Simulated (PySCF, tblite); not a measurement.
# C7H15NSi: geometry, infrared bands and NMR shifts

Aim: predict the infrared bands and NMR shifts of C7H15NSi (`C=C(C)[C@@H]1CCN([SiH3])C1`).

The runs use tblite 0.8.0 and PySCF 2.14.0, with density-fitted response routines of our own; the level of theory stands in each step. All values are computed, except where a source is named. Atoms count from 0, in the outputs and in this text.

**1. The molecule as given**

24 atoms, charge 0, multiplicity 1; geometry from: force field or distance geometry start.

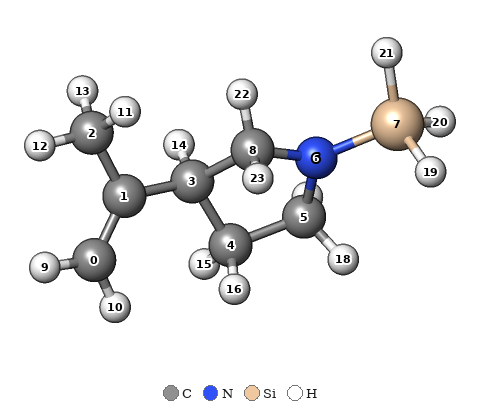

The starting geometry (carbon grey, nitrogen blue, silicon light orange, hydrogen white), atoms numbered.

**2. Optimising the geometry with GFN2-xTB**

What the job is given:

```
{"job": {"kind": "relax", "xc": "GFN2-xTB", "basis": "xTB"}, "charge": 0, "multiplicity": 1}
C     -2.905300    -0.389100     0.344200
C     -1.948000     0.253400    -0.343700
C     -2.239600     1.530000    -1.058500
C     -0.517300    -0.249100    -0.484200
C     -0.134000    -1.527200     0.285000
C      1.385000    -1.492600     0.285000
N      1.782500    -0.082100     0.141300
Si     3.323500     0.542600     0.532800
C      0.560000     0.711700     0.035900
H     -3.926100     0.014800     0.404200
H     -2.751900    -1.326700     0.861000
H     -1.690400     2.362700    -0.625400
H     -3.317000     1.794300    -1.003500
H     -1.976000     1.443100    -2.122300
H     -0.344200    -0.430300    -1.544700
H     -0.523200    -2.428600    -0.190300
H     -0.495400    -1.496200     1.315800
H      1.781900    -2.076500    -0.556800
H      1.763200    -1.941600     1.219900
H      3.384500     0.731900     2.001600
H      4.335500    -0.433800     0.093100
H      3.483100     1.833600    -0.172900
H      0.688400     1.557500    -0.652400
H      0.268800     1.117700     1.014000
```

Started as:

```console
$ OMP_NUM_THREADS=1 python probes_run.py task.json out
```

One launch serves the whole session: the jobs run in the order shown.

**Question.** This job is followed by: GFN2-xTB harmonic vibrations, gas phase; GIAO PBE0/pcSseg-1 NMR shielding, non-relativistic, gas phase. Predict these results of the whole session: strongest single infrared mode (GFN2-xTB); zero-point energy (GFN2-xTB); 13C shifts against TMS (PBE0/pcSseg-1); 1H shifts against TMS (PBE0/pcSseg-1, means over atoms taken as alike); 15N shifts against NH3 (PBE0/pcSseg-1); 29Si shifts against TMS (PBE0/pcSseg-1).

The runs gave:

| quantity | value |
| --- | --- |
| strongest single infrared mode (GFN2-xTB) | 2256 cm⁻¹, 407 km/mol |
| zero-point energy (GFN2-xTB) | 125.6 kcal/mol |
| 13C shifts against TMS (PBE0/pcSseg-1) | 155.0, 114.6, 59.6, 51.4, 50.7, 34.2, 27.1 ppm |
| 1H shifts against TMS (PBE0/pcSseg-1, means over atoms taken as alike) | 5.14, 5.00, 4.67, 3.44, 3.44, 3.16, 2.61, 2.57, 1.90, 1.89, 1.86 ppm |
| 15N shifts against NH3 (PBE0/pcSseg-1) | 20.7 ppm |
| 29Si shifts against TMS (PBE0/pcSseg-1) | -60.3 ppm |

**Reading.** Over 34 steps the energy fell by 0.113 eV; of the close pairs, C2–H12 changed most, 1.111 to 1.087 Å. All 66 modes are real, so the xTB geometry is a minimum. The strongest single mode, at 2256 cm⁻¹, moves mainly H21 and H20. GFN2-xTB is a fitted tight-binding method: band positions and strengths are rough. Its intensities can rank the bands wrongly. C1 (fully substituted alkene carbon) lies farthest downfield among carbon, at 155.0 ppm; the olefinic region. At PBE0/pcSseg-1: The largest span, 250 ppm, is at C1, where the paramagnetic term is -228 ppm.

Wall times with 24 atoms in the input: PBE0/pcSseg-1 NMR shielding in PySCF, 86 s, on one thread of Arm Neoverse V1. Time covers all that its run computed. The hosts were shared with other jobs.
